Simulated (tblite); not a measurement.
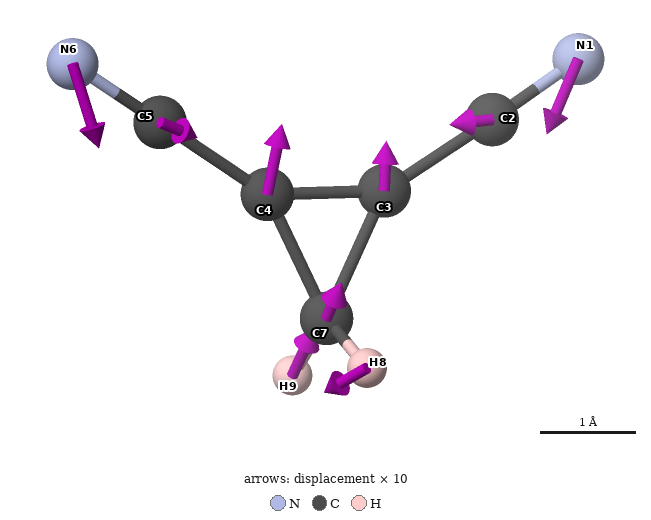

This is a relaxation of C₅H₂N₂. The starting structure is drawn; purple arrows show the displacements, magnified 10 times. The two geometries are superimposed by the best rigid fit.

A ball-and-stick model, seen at a tilt.

Method: GFN2-xTB geometry optimisation, gas phase in tblite 0.8.0. 

Describe the change and its energy.

Answer. N6 moves most after the best rigid fit: 0.095 Å. Largest moves by element: N 0.095 Å, C 0.077 Å, H 0.067 Å. Among the contacts that change: C2–C3 1.446 → 1.373 Å, C7–H8 1.124 → 1.084 Å, C4–C7 1.474 → 1.503 Å, C5–N6 1.172 → 1.150 Å. Among the angles between lasting bonds that change: C3–C7–H8 112.8° → 119.1°, H8–C7–H9 119.2° → 114.4°, C4–C7–H8 114.7° → 119.1°. After 32 geometry steps the energy has fallen by 36.3 kJ/mol.
